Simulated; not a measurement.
GaPNH₇: several calculations on one system

## 1. Relaxation

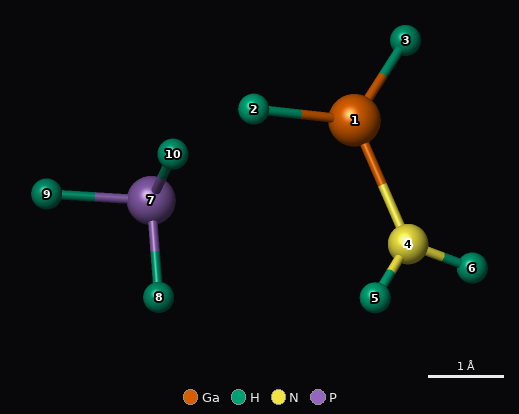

This is the input geometry for a relaxation of GaPNH7. The picture is a ball-and-stick view, seen at a tilt.

The run was meant to prepare an end point of a later path (reaction) calculation, from a guessed geometry; whether the relaxed structure still is that end point isn't judged here.

These are results of RKS B3LYP-D4/def2-mTZVP, not measurements.

Input file:
```yaml
crystal:
  periodic: [false, false, false]
  atoms:
    - { symbol: Ga, position_ang: [0.033506, -0.324609, -0.191587] }
    - { symbol: H, position_ang: [-0.150906, -0.409379, 1.36436] }
    - { symbol: H, position_ang: [1.388301, -0.258118, -0.972074] }
    - { symbol: "N", position_ang: [-1.552207, -0.19582, -1.086719] }
    - { symbol: H, position_ang: [-2.440721, -0.204735, -0.602559] }
    - { symbol: H, position_ang: [-1.679428, -0.138551, -2.0843] }
    - { symbol: P, position_ang: [-0.260732, 2.820612, 1.302072] }
    - { symbol: H, position_ang: [-1.682962, 2.762558, 1.196573] }
    - { symbol: H, position_ang: [-0.267789, 3.274819, 2.650244] }
    - { symbol: H, position_ang: [-0.171664, 1.444623, 1.659389] }
basis:
  gaussian: { orbitals: def2-mTZVP }
hamiltonian:
  xc: b3lyp
  dispersion: d4
relax:
  f_tol: 0.03
  max_steps: 50
output:
  orbitals: {}
```

Command:
```bash
dft run input.yaml --threads 2 --pin off --max-ram 3072MiB --backend cpu --events-out ev --progress --plain --runs-dir out
```

Predict the outcome.

After 19 accepted moves (21 points after the start) the energy has fallen by 38.0 kJ/mol. Largest force component: 0.39 eV/Å at the start, 0.027 eV/Å at the end. The line search rejected the trial steps at points 17, 19 of the run, counted from 0. The largest move after the best rigid fit is that of H10, 1.62 Å. By element the largest moves are H 1.62 Å, P 0.74 Å, N 0.37 Å, Ga 0.23 Å. Some distances before and after: Ga1–P7 3.494 → 2.713 Å, Ga1–N4 1.825 → 1.873 Å, P7–H8 1.427 → 1.414 Å, P7–H10 1.424 → 1.414 Å. New bonds form, among them: Ga1–P7 (3.49 → 2.71 Å). Bond angles that change, for instance: Ga1–N4–H6 126.8° → 119.2°, H8–P7–H10 92.4° → 97.2°, H2–Ga1–N4 112.8° → 116.5°.

Final geometry:

```xyz
10

Ga    0.1090   -0.1630   -0.0490
H     0.2644   -1.1391    1.1744
H     1.3013    0.3784   -0.9198
N    -1.6093   -0.0021   -0.7775
H    -2.3206   -0.6735   -0.5162
H    -1.7101    0.2365   -1.7562
P    -0.4585    2.1066    1.3247
H    -0.9182    3.1156    0.4477
H     0.2120    2.9578    2.2442
H    -1.6547    1.9542    2.0631
```

The end point in the same view:

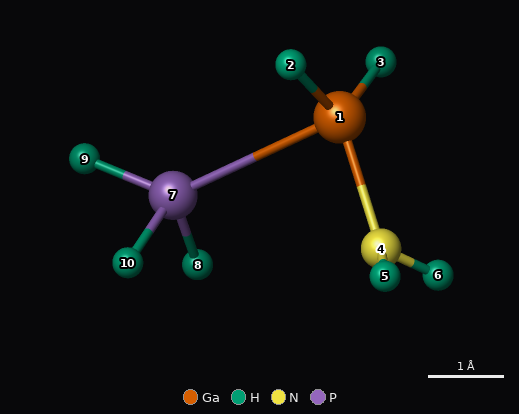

## 2. Relaxation

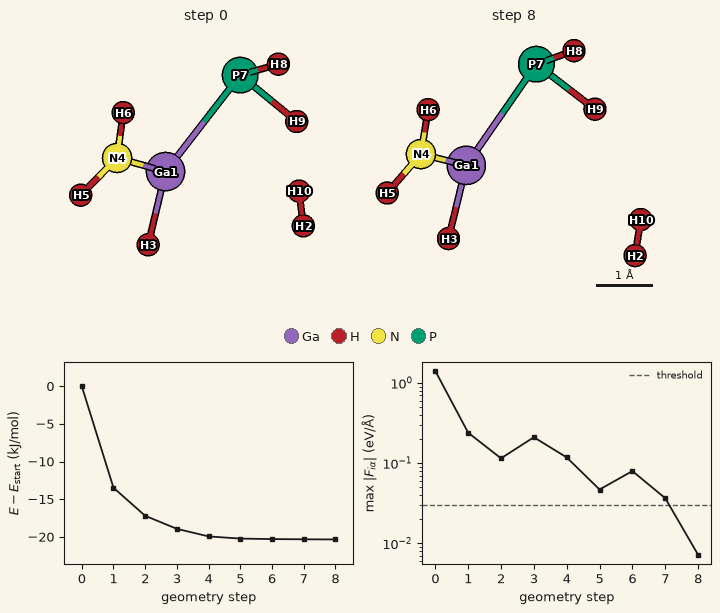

First and last geometry of a relaxation of GaPNH7, with the history of the run. Style: ball-and-stick. Shown at a tilt.

The run was meant to prepare an end point of a later path (reaction) calculation, from a guessed geometry; whether the relaxed structure still is that end point isn't judged here.

These are results of RKS B3LYP-D4/def2-mTZVP, not measurements.

The input:
```yaml
crystal:
  periodic: [false, false, false]
  atoms:
    - { symbol: Ga, position_ang: [-0.11755, 0.67061, -0.346699] }
    - { symbol: H, position_ang: [-0.470335, 0.068855, 2.338855] }
    - { symbol: H, position_ang: [1.190261, -0.185422, -0.429558] }
    - { symbol: "N", position_ang: [-1.64058, -0.031195, -1.086476] }
    - { symbol: H, position_ang: [-1.683565, -0.937265, -1.52787] }
    - { symbol: H, position_ang: [-2.533502, 0.437752, -1.105811] }
    - { symbol: P, position_ang: [-0.246301, 2.813319, 0.484348] }
    - { symbol: H, position_ang: [-1.44623, 2.61052, 1.220697] }
    - { symbol: H, position_ang: [0.610984, 2.590563, 1.595888] }
    - { symbol: H, position_ang: [-0.447782, 0.733664, 2.092024] }
basis:
  gaussian: { orbitals: def2-mTZVP }
hamiltonian:
  xc: b3lyp
  dispersion: d4
relax:
  f_tol: 0.03
  max_steps: 50
```

Run as
```bash
dft run input.yaml --threads 2 --pin off --max-ram 3072MiB --backend cpu --events-out ev --progress --plain --runs-dir out
```

### Did the run converge, and what did it change?

It converged. The atom that moves furthest after the best rigid fit is H10 (0.83 Å). Largest moves by element: H 0.83 Å, P 0.31 Å, Ga 0.18 Å, N 0.11 Å. Near-neighbour distances that change, for instance: Ga1–P7 2.302 → 2.338 Å, H2–H10 0.710 → 0.742 Å, Ga1–N4 1.833 → 1.829 Å. After 8 geometry steps the energy has fallen by 20.3 kJ/mol. The largest force component goes from 1.4 to 0.0072 eV/Å.

## 3. Path

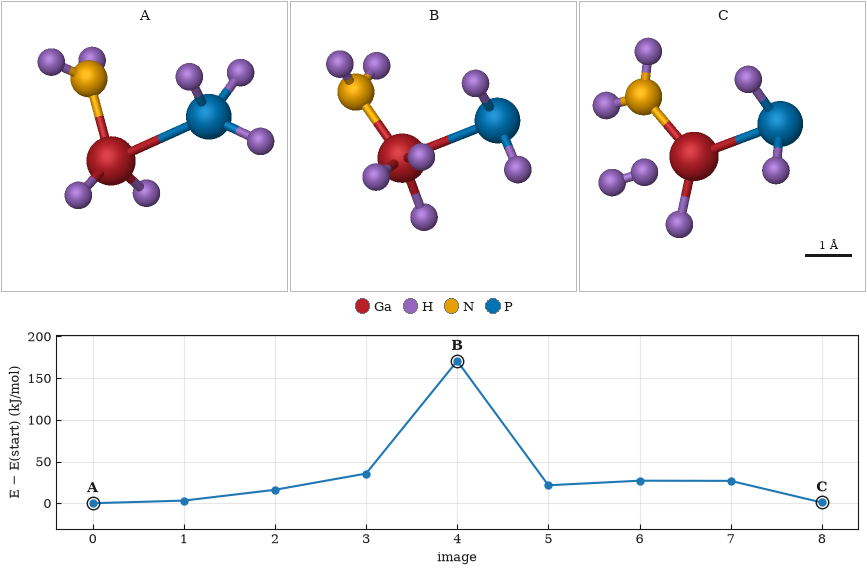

NEB run on GaPNH₇. Images are numbered from 0 (start) to 8 (end). Frames A to C are images 0, 4, 8. A ball-and-stick model, seen at a tilt.

These are results of RKS B3LYP-D4/def2-mTZVP, not measurements. Run with 7 movable images; climbing image; force threshold 0.05 eV/Å; iteration limit 60; starting path through a guess of the saddle point.

What happens along the path, and what is the barrier?

Answer. The path has more than one stage, and so few images may leave a stage unresolved. Breaking: Ga–H (1.57 → 3.62 Å), H–P (1.41 → 3.71 Å). Forming: H–H (3.75 → 0.74 Å). The energy climbs by 170.6 kJ/mol to image 4 and then falls by 169.7 kJ/mol, so the end point sits at +0.9 kJ/mol. The profile has 2 maxima (images 4, 6) with a dip at image 5 (+21.5 kJ/mol), so the process runs in steps. The band converged in 24 iterations. The largest component of the band force went from 4.9 to 0.041 eV/Å. The climbing image converged on the top of the path. Its vibrational analysis gives one imaginary mode (1241i cm⁻¹), as a transition state must have.

Cost: 6 min on 2 threads of Arm Neoverse V2, on a shared host, peak memory 0.21 GiB.
